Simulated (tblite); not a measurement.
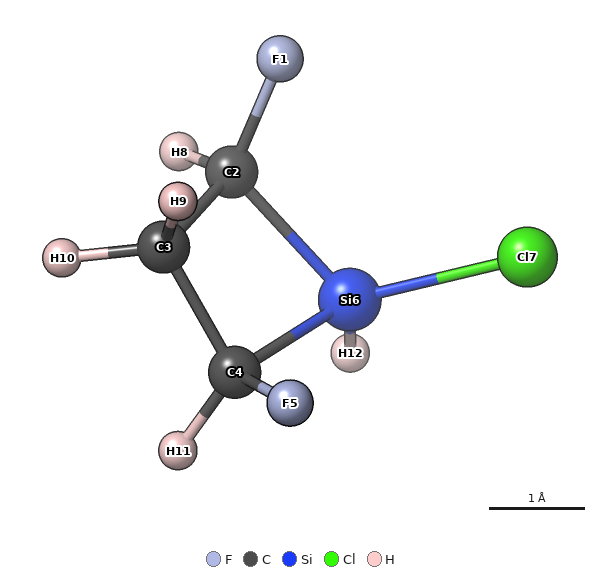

The starting structure (ball-and-stick view, seen at a tilt; atoms are numbered from 1 in the order of the input).

**Geometry relaxation of C3H5ClF2Si (part 1 of 3)**

System: C3H5ClF2Si.
Method: GFN2-xTB geometry optimisation, gas phase (tblite 0.8.0).

It belongs to a series of runs on one base structure; here: Ge replaced by Si.

Input file
```
{"job": {"kind": "relax", "xc": "GFN2-xTB", "basis": "xTB"}, "charge": 0, "multiplicity": 1}
F      0.128900    -1.952500    -1.082400
C     -0.109900    -1.135500     0.015600
C     -1.083600    -0.047500    -0.273000
C     -0.259500     1.165700     0.140400
F     -0.086800     2.016500    -0.901900
Si     1.233800     0.080400     0.404800
Cl     2.698300     0.190200    -1.075100
H     -0.331900    -1.783000     0.892800
H     -1.308500    -0.038100    -1.371600
H     -1.988800    -0.167000     0.370900
H     -0.620100     1.662100     1.070800
H      1.729300     0.007900     1.782800
```

The first line tells a small driver script what to run in tblite; the rest is the geometry in Å.

Command:
```bash
OMP_NUM_THREADS=1 python <driver script> task.json out
```

Output
```
step      E/eV     max force
  0    -672.41533    3.683
  1    -672.68420    1.353
  2    -672.77249    0.685
  3    -672.82208    0.673
  4    -672.85592    0.624
  5    -672.87515    0.292
  6    -672.88076    0.201
  7    -672.88524    0.163
  8    -672.88859    0.199
  9    -672.89171    0.173
 10    -672.89393    0.128
 11    -672.89562    0.103
 12    -672.89705    0.098
 13    -672.89832    0.089
 14    -672.89924    0.076
 15    -672.89989    0.078
 16    -672.90037    0.073
 17    -672.90073    0.063
 18    -672.90098    0.050
 19    -672.90111    0.029
 20    -672.90118    0.023
 21    -672.90123    0.019
 22    -672.90128    0.019
 23    -672.90133    0.023
 24    -672.90138    0.022
 25    -672.90144    0.018
 26    -672.90150    0.022
 27    -672.90155    0.017
 28    -672.90159    0.021
 29    -672.90162    0.020
 30    -672.90167    0.022
 31    -672.90173    0.028
 32    -672.90180    0.027
 33    -672.90185    0.018
 34    -672.90188    0.018
 35    -672.90192    0.021
 36    -672.90196    0.029
 37    -672.90202    0.035
 38    -672.90208    0.032
 39    -672.90214    0.025
 40    -672.90221    0.028
 41    -672.90227    0.021
 42    -672.90233    0.018
 43    -672.90237    0.019
 44    -672.90243    0.029
 45    -672.90253    0.039
 46    -672.90268    0.038
 47    -672.90286    0.041
 48    -672.90308    0.041
 49    -672.90333    0.055
 50    -672.90359    0.062
 51    -672.90379    0.042
 52    -672.90389    0.022
 53    -672.90394    0.020
 54    -672.90399    0.020
 55    -672.90403    0.022
 56    -672.90407    0.013
 57    -672.90409    0.010
 58    -672.90409    0.009
```

Trajectory as extended XYZ (Å, eV, eV/Å), 59 frames, from step=0 to step=58
```
12
Properties=species:S:1:pos:R:3:forces:R:3 step=0 energy=-672.41533
F     0.1289   -1.9525   -1.0824   -0.2540  -0.2090   0.2590
C    -0.1099   -1.1355    0.0156    0.4360  -2.1420   0.2510
C    -1.0836   -0.0475   -0.2730   -2.0110   0.1290  -0.0750
C    -0.2595    1.1657    0.1404   -0.4150   0.3470   0.6730
F    -0.0868    2.0165   -0.9019   -0.3550   1.0560  -0.2080
Si    1.2338    0.0804    0.4048    3.6750   0.1740  -0.1610
Cl    2.6983    0.1902   -1.0751   -0.8800  -0.0090   0.9900
H    -0.3319   -1.7830    0.8928   -0.3260  -0.0090  -0.7560
H    -1.3085   -0.0381   -1.3716   -0.1000   0.1310   1.0570
H    -1.9888   -0.1670    0.3709    0.2860   0.2190  -0.9160
H    -0.6201    1.6621    1.0708   -0.1060   0.2670  -0.9730
H     1.7293    0.0079    1.7828    0.0480   0.0450  -0.1410
12
Properties=species:S:1:pos:R:3:forces:R:3 step=1 energy=-672.68420
F     0.1253   -1.9555   -1.0787   -0.1720  -0.4840  -0.0330
C    -0.1037   -1.1661    0.0192    0.3780   0.1490  -0.0080
C    -1.1124   -0.0456   -0.2741    0.1680  -0.2180   0.2580
C    -0.2654    1.1706    0.1500    0.2140  -0.3910  -0.1390
F    -0.0919    2.0316   -0.9049   -0.3780   0.6730   0.1510
Si    1.2863    0.0829    0.4025    1.2930  -0.0410  -0.3960
Cl    2.6857    0.1901   -1.0610   -0.4270   0.0300   0.5850
H    -0.3366   -1.7831    0.8820   -0.3970  -0.4520  -0.2060
H    -1.3099   -0.0363   -1.3565   -0.2390   0.1320   0.5450
H    -1.9847   -0.1638    0.3578   -0.4070   0.1060  -0.3890
H    -0.6216    1.6660    1.0569   -0.2310   0.4550  -0.4880
H     1.7300    0.0086    1.7808    0.1990   0.0430   0.1210
12
Properties=species:S:1:pos:R:3:forces:R:3 step=2 energy=-672.77249
F     0.1213   -1.9653   -1.0786   -0.1440  -0.4010  -0.0110
C    -0.0952   -1.1696    0.0198    0.2990   0.2780   0.0280
C    -1.1151   -0.0494   -0.2694    0.6050  -0.1760   0.2700
C    -0.2625    1.1642    0.1494    0.3730  -0.1950  -0.2170
F    -0.1001    2.0476   -0.9026   -0.3630   0.3660   0.2890
Si    1.3218    0.0826    0.3945    0.0800  -0.0950  -0.0130
Cl    2.6749    0.1906   -1.0469    0.0910   0.0690   0.0670
H    -0.3451   -1.7918    0.8758   -0.2920  -0.3800  -0.1850
H    -1.3148   -0.0334   -1.3430   -0.2370   0.1000   0.2720
H    -1.9916   -0.1612    0.3477   -0.4690   0.0530  -0.2010
H    -0.6264    1.6755    1.0447   -0.1610   0.3360  -0.4090
H     1.7339    0.0095    1.7827    0.2180   0.0440   0.1100
12
Properties=species:S:1:pos:R:3:forces:R:3 step=3 energy=-672.82208
F     0.1159   -1.9785   -1.0781   -0.1050  -0.2380   0.0680
C    -0.0842   -1.1700    0.0213    0.1440   0.0380   0.0450
C    -1.1073   -0.0544   -0.2617    0.4340  -0.0810   0.2160
C    -0.2540    1.1585    0.1459    0.3140   0.0780  -0.0940
F    -0.1123    2.0642   -0.8957   -0.2940   0.1550   0.2600
Si    1.3452    0.0808    0.3911   -0.5860  -0.1040   0.3150
Cl    2.6712    0.1924   -1.0381    0.4700   0.0950  -0.3220
H    -0.3556   -1.8035    0.8674   -0.1600  -0.2510  -0.1910
H    -1.3222   -0.0297   -1.3294   -0.1580   0.0560   0.1210
H    -2.0040   -0.1585    0.3372   -0.2150   0.0350  -0.1630
H    -0.6320    1.6871    1.0286   -0.0600   0.1750  -0.3380
H     1.7405    0.0110    1.7855    0.2160   0.0420   0.0840
12
Properties=species:S:1:pos:R:3:forces:R:3 step=4 energy=-672.85592
F     0.1104   -1.9913   -1.0762   -0.0580  -0.0980   0.1090
C    -0.0744   -1.1720    0.0232   -0.0540  -0.1950   0.0390
C    -1.0970   -0.0589   -0.2530    0.1440   0.0380   0.0570
C    -0.2435    1.1568    0.1429    0.1170   0.2130   0.0110
F    -0.1257    2.0787   -0.8869   -0.1970   0.0360   0.1410
Si    1.3529    0.0779    0.3947   -0.5670  -0.0660   0.2520
Cl    2.6768    0.1953   -1.0376    0.4570   0.0860  -0.3040
H    -0.3655   -1.8156    0.8579   -0.0580  -0.1600  -0.1490
H    -1.3298   -0.0263   -1.3174   -0.0470   0.0150   0.0650
H    -2.0150   -0.1558    0.3264    0.0440   0.0230  -0.1160
H    -0.6367    1.6980    1.0112    0.0090   0.0700  -0.1910
H     1.7487    0.0127    1.7887    0.2080   0.0380   0.0850
12
Properties=species:S:1:pos:R:3:forces:R:3 step=5 energy=-672.87515
F     0.1054   -2.0021   -1.0728   -0.0160  -0.0270   0.0810
C    -0.0691   -1.1776    0.0252   -0.1920  -0.2200   0.0080
C    -1.0883   -0.0611   -0.2464   -0.0700   0.1010  -0.0550
C    -0.2348    1.1593    0.1412   -0.0780   0.1680   0.0420
F    -0.1387    2.0899   -0.8787   -0.1000   0.0040  -0.0130
Si    1.3505    0.0748    0.4003   -0.2090  -0.0240   0.0420
Cl    2.6879    0.1988   -1.0413    0.2310   0.0560  -0.0670
H    -0.3735   -1.8273    0.8485   -0.0170  -0.1330  -0.0480
H    -1.3357   -0.0236   -1.3072    0.0450  -0.0090  -0.0030
H    -2.0212   -0.1535    0.3165    0.1970   0.0180  -0.0410
H    -0.6398    1.7071    0.9957    0.0280   0.0320   0.0070
H     1.7585    0.0147    1.7928    0.1810   0.0340   0.0480
12
Properties=species:S:1:pos:R:3:forces:R:3 step=6 energy=-672.88076
F     0.1039   -2.0057   -1.0706   -0.0120  -0.0330   0.0330
C    -0.0710   -1.1819    0.0257   -0.1700  -0.1070   0.0020
C    -1.0865   -0.0601   -0.2455   -0.0710   0.0710  -0.0700
C    -0.2337    1.1623    0.1410   -0.1080   0.0740   0.0170
F    -0.1439    2.0931   -0.8767   -0.0690   0.0200  -0.0660
Si    1.3464    0.0736    0.4021   -0.0160  -0.0170  -0.0300
Cl    2.6945    0.2007   -1.0430    0.0990   0.0390   0.0650
H    -0.3761   -1.8330    0.8455   -0.0350  -0.1390   0.0050
H    -1.3365   -0.0231   -1.3047    0.0600  -0.0060  -0.0470
H    -2.0198   -0.1526    0.3134    0.1560   0.0200   0.0120
H    -0.6403    1.7102    0.9920    0.0130   0.0430   0.0850
H     1.7643    0.0158    1.7948    0.1540   0.0340  -0.0070
12
Properties=species:S:1:pos:R:3:forces:R:3 step=7 energy=-672.88524
F     0.1024   -2.0092   -1.0686   -0.0190  -0.0390  -0.0120
C    -0.0758   -1.1865    0.0261   -0.0860   0.0150   0.0140
C    -1.0859   -0.0581   -0.2461   -0.0320   0.0130  -0.0610
C    -0.2349    1.1658    0.1411   -0.0810  -0.0100  -0.0110
F    -0.1493    2.0958   -0.8766   -0.0480   0.0270  -0.0800
Si    1.3425    0.0722    0.4028    0.1040  -0.0150  -0.0590
Cl    2.7015    0.2029   -1.0429   -0.0070   0.0250   0.1610
H    -0.3789   -1.8404    0.8435   -0.0610  -0.1190   0.0300
H    -1.3359   -0.0227   -1.3041    0.0560   0.0030  -0.0880
H    -2.0159   -0.1515    0.3116    0.0540   0.0220   0.0630
H    -0.6405    1.7136    0.9912   -0.0010   0.0440   0.1130
H     1.7720    0.0174    1.7959    0.1200   0.0340  -0.0720
12
Properties=species:S:1:pos:R:3:forces:R:3 step=8 energy=-672.88859
F     0.1008   -2.0127   -1.0671   -0.0280  -0.0250  -0.0280
C    -0.0811   -1.1899    0.0269    0.0040   0.0700   0.0270
C    -1.0859   -0.0563   -0.2477   -0.0040  -0.0330  -0.0360
C    -0.2372    1.1685    0.1409   -0.0300  -0.0480  -0.0230
F    -0.1546    2.0984   -0.8778   -0.0360   0.0130  -0.0570
Si    1.3409    0.0707    0.4027    0.1160  -0.0080  -0.0520
Cl    2.7073    0.2052   -1.0400   -0.0510   0.0150   0.1920
H    -0.3824   -1.8484    0.8424   -0.0730  -0.0680   0.0200
H    -1.3344   -0.0224   -1.3054    0.0450   0.0080  -0.1020
H    -2.0120   -0.1502    0.3114   -0.0350   0.0230   0.0860
H    -0.6406    1.7171    0.9925    0.0000   0.0210   0.0890
H     1.7803    0.0193    1.7954    0.0920   0.0320  -0.1150
12
Properties=species:S:1:pos:R:3:forces:R:3 step=9 energy=-672.89171
F     0.0986   -2.0165   -1.0659   -0.0330   0.0060  -0.0210
C    -0.0860   -1.1927    0.0282    0.0750   0.0710   0.0280
C    -1.0862   -0.0552   -0.2499    0.0040  -0.0580  -0.0010
C    -0.2398    1.1708    0.1404    0.0230  -0.0580  -0.0220
F    -0.1606    2.1011   -0.8799   -0.0250  -0.0160  -0.0130
Si    1.3408    0.0692    0.4019    0.0500   0.0040  -0.0220
Cl    2.7126    0.2079   -1.0338   -0.0460   0.0090   0.1670
H    -0.3872   -1.8575    0.8412   -0.0700   0.0060  -0.0080
H    -1.3321   -0.0219   -1.3086    0.0320   0.0070  -0.0790
H    -2.0088   -0.1484    0.3127   -0.0940   0.0220   0.0740
H    -0.6406    1.7208    0.9951    0.0130  -0.0220   0.0280
H     1.7905    0.0219    1.7925    0.0700   0.0280  -0.1310
12
Properties=species:S:1:pos:R:3:forces:R:3 step=10 energy=-672.89393
F     0.0964   -2.0190   -1.0653   -0.0280   0.0340  -0.0060
C    -0.0883   -1.1940    0.0297    0.0820   0.0370   0.0150
C    -1.0869   -0.0552   -0.2516   -0.0030  -0.0490   0.0250
C    -0.2415    1.1716    0.1399    0.0440  -0.0500  -0.0140
F    -0.1655    2.1026   -0.8817   -0.0160  -0.0400   0.0230
Si    1.3415    0.0682    0.4011   -0.0370   0.0140   0.0090
Cl    2.7158    0.2100   -1.0263   -0.0020   0.0090   0.1060
H    -0.3919   -1.8637    0.8401   -0.0540   0.0640  -0.0280
H    -1.3298   -0.0214   -1.3122    0.0220  -0.0010  -0.0260
H    -2.0079   -0.1467    0.3148   -0.0950   0.0180   0.0330
H    -0.6402    1.7228    0.9973    0.0260  -0.0590  -0.0280
H     1.7994    0.0243    1.7881    0.0610   0.0230  -0.1100
12
Properties=species:S:1:pos:R:3:forces:R:3 step=11 energy=-672.89562
F     0.0943   -2.0200   -1.0649   -0.0150   0.0470   0.0040
C    -0.0887   -1.1944    0.0311    0.0380   0.0000  -0.0040
C    -1.0878   -0.0561   -0.2525   -0.0130  -0.0230   0.0370
C    -0.2420    1.1712    0.1393    0.0330  -0.0360  -0.0060
F    -0.1693    2.1028   -0.8827   -0.0070  -0.0500   0.0390
Si    1.3414    0.0678    0.4006   -0.0920   0.0180   0.0240
Cl    2.7180    0.2117   -1.0186    0.0470   0.0110   0.0410
H    -0.3963   -1.8669    0.8388   -0.0330   0.0920  -0.0310
H    -1.3275   -0.0211   -1.3153    0.0140  -0.0110   0.0340
H    -2.0088   -0.1451    0.3170   -0.0630   0.0110  -0.0160
H    -0.6393    1.7230    0.9986    0.0320  -0.0790  -0.0570
H     1.8070    0.0265    1.7826    0.0590   0.0180  -0.0640
12
Properties=species:S:1:pos:R:3:forces:R:3 step=12 energy=-672.89705
F     0.0924   -2.0197   -1.0647    0.0000   0.0450   0.0010
C    -0.0883   -1.1946    0.0320   -0.0230  -0.0200  -0.0210
C    -1.0888   -0.0573   -0.2525   -0.0200   0.0050   0.0350
C    -0.2420    1.1700    0.1387    0.0040  -0.0220  -0.0020
F    -0.1723    2.1020   -0.8829    0.0010  -0.0440   0.0340
Si    1.3399    0.0679    0.4005   -0.0880   0.0150   0.0190
Cl    2.7205    0.2132   -1.0113    0.0770   0.0120  -0.0050
H    -0.4005   -1.8675    0.8373   -0.0150   0.0890  -0.0150
H    -1.3253   -0.0212   -1.3172    0.0030  -0.0200   0.0760
H    -2.0108   -0.1436    0.3186   -0.0250   0.0030  -0.0550
H    -0.6380    1.7215    0.9987    0.0280  -0.0770  -0.0530
H     1.8144    0.0286    1.7768    0.0570   0.0150  -0.0140
12
Properties=species:S:1:pos:R:3:forces:R:3 step=13 energy=-672.89832
F     0.0907   -2.0187   -1.0646    0.0110   0.0300  -0.0100
C    -0.0885   -1.1947    0.0324   -0.0700  -0.0200  -0.0280
C    -1.0901   -0.0583   -0.2519   -0.0230   0.0230   0.0220
C    -0.2420    1.1683    0.1380   -0.0240  -0.0110  -0.0020
F    -0.1750    2.1003   -0.8825    0.0090  -0.0250   0.0120
Si    1.3372    0.0682    0.4005   -0.0300   0.0040   0.0010
Cl    2.7241    0.2149   -1.0045    0.0800   0.0120  -0.0250
H    -0.4046   -1.8664    0.8359   -0.0030   0.0630   0.0130
H    -1.3232   -0.0216   -1.3175   -0.0110  -0.0240   0.0850
H    -2.0132   -0.1422    0.3190   -0.0020  -0.0050  -0.0750
H    -0.6363    1.7186    0.9980    0.0120  -0.0570  -0.0220
H     1.8221    0.0309    1.7712    0.0510   0.0110   0.0270
12
Properties=species:S:1:pos:R:3:forces:R:3 step=14 energy=-672.89924
F     0.0895   -2.0175   -1.0649    0.0120   0.0140  -0.0210
C    -0.0898   -1.1949    0.0323   -0.0730  -0.0050  -0.0200
C    -1.0912   -0.0588   -0.2510   -0.0200   0.0230   0.0060
C    -0.2424    1.1666    0.1373   -0.0330  -0.0040  -0.0020
F    -0.1769    2.0987   -0.8820    0.0120  -0.0040  -0.0110
Si    1.3347    0.0685    0.4005    0.0380  -0.0110  -0.0140
Cl    2.7282    0.2163   -0.9996    0.0620   0.0090  -0.0210
H    -0.4080   -1.8645    0.8351    0.0000   0.0290   0.0370
H    -1.3219   -0.0224   -1.3163   -0.0270  -0.0210   0.0560
H    -2.0154   -0.1412    0.3180   -0.0040  -0.0110  -0.0660
H    -0.6348    1.7155    0.9972   -0.0070  -0.0290   0.0180
H     1.8291    0.0328    1.7674    0.0390   0.0090   0.0390
12
Properties=species:S:1:pos:R:3:forces:R:3 step=15 energy=-672.89989
F     0.0889   -2.0164   -1.0654    0.0030   0.0040  -0.0220
C    -0.0920   -1.1950    0.0318   -0.0400   0.0110  -0.0040
C    -1.0922   -0.0588   -0.2502   -0.0140   0.0120  -0.0070
C    -0.2431    1.1654    0.1368   -0.0200   0.0020   0.0010
F    -0.1781    2.0976   -0.8818    0.0120   0.0080  -0.0230
Si    1.3337    0.0684    0.4002    0.0730  -0.0210  -0.0190
Cl    2.7324    0.2175   -0.9967    0.0400   0.0050  -0.0100
H    -0.4104   -1.8627    0.8353    0.0000   0.0040   0.0440
H    -1.3216   -0.0233   -1.3144   -0.0380  -0.0140   0.0080
H    -2.0172   -0.1407    0.3161   -0.0210  -0.0120  -0.0420
H    -0.6340    1.7129    0.9969   -0.0190  -0.0060   0.0440
H     1.8347    0.0344    1.7655    0.0240   0.0070   0.0300
12
Properties=species:S:1:pos:R:3:forces:R:3 step=16 energy=-672.90037
F     0.0885   -2.0156   -1.0662   -0.0080   0.0010  -0.0110
C    -0.0941   -1.1949    0.0314    0.0020   0.0170   0.0110
C    -1.0932   -0.0585   -0.2497   -0.0080   0.0000  -0.0160
C    -0.2438    1.1646    0.1364    0.0010   0.0060   0.0060
F    -0.1788    2.0970   -0.8820    0.0080   0.0100  -0.0190
Si    1.3342    0.0679    0.3998    0.0680  -0.0220  -0.0140
Cl    2.7362    0.2185   -0.9950    0.0240   0.0020  -0.0020
H    -0.4121   -1.8613    0.8362    0.0010  -0.0070   0.0350
H    -1.3222   -0.0242   -1.3129   -0.0410  -0.0070  -0.0340
H    -2.0189   -0.1406    0.3138   -0.0370  -0.0110  -0.0160
H    -0.6338    1.7109    0.9974   -0.0210   0.0070   0.0470
H     1.8392    0.0356    1.7648    0.0110   0.0050   0.0120
12
Properties=species:S:1:pos:R:3:forces:R:3 step=17 energy=-672.90073
F     0.0880   -2.0149   -1.0669   -0.0180   0.0020   0.0060
C    -0.0958   -1.1947    0.0314    0.0310   0.0130   0.0190
C    -1.0941   -0.0583   -0.2496   -0.0040  -0.0080  -0.0190
C    -0.2443    1.1642    0.1363    0.0160   0.0070   0.0110
F    -0.1791    2.0967   -0.8825    0.0050   0.0060  -0.0030
Si    1.3358    0.0671    0.3993    0.0350  -0.0150  -0.0060
Cl    2.7397    0.2193   -0.9939    0.0170   0.0000   0.0000
H    -0.4133   -1.8603    0.8374    0.0050  -0.0080   0.0170
H    -1.3235   -0.0250   -1.3124   -0.0360   0.0000  -0.0520
H    -2.0209   -0.1407    0.3116   -0.0380  -0.0080   0.0000
H    -0.6340    1.7095    0.9986   -0.0150   0.0080   0.0310
H     1.8427    0.0366    1.7645    0.0010   0.0030  -0.0050
12
Properties=species:S:1:pos:R:3:forces:R:3 step=18 energy=-672.90098
F     0.0873   -2.0144   -1.0672   -0.0210   0.0020   0.0200
C    -0.0964   -1.1944    0.0317    0.0340   0.0060   0.0170
C    -1.0949   -0.0582   -0.2499   -0.0030  -0.0070  -0.0160
C    -0.2445    1.1641    0.1365    0.0170   0.0030   0.0110
F    -0.1792    2.0965   -0.8828    0.0020   0.0000   0.0150
Si    1.3376    0.0663    0.3988    0.0010  -0.0020   0.0000
Cl    2.7425    0.2198   -0.9931    0.0140  -0.0020   0.0000
H    -0.4140   -1.8597    0.8387    0.0110  -0.0030   0.0000
H    -1.3251   -0.0256   -1.3129   -0.0240   0.0030  -0.0440
H    -2.0229   -0.1410    0.3101   -0.0220  -0.0050   0.0020
H    -0.6344    1.7086    1.0000   -0.0040   0.0040   0.0090
H     1.8452    0.0374    1.7643   -0.0040   0.0010  -0.0140
```

The GFN2-xTB geometry optimisation behind this (12 atoms in its input) needed 0.31 s on one thread of Arm Neoverse V2, with a peak memory of 0.18 GiB. The host was shared with other jobs.
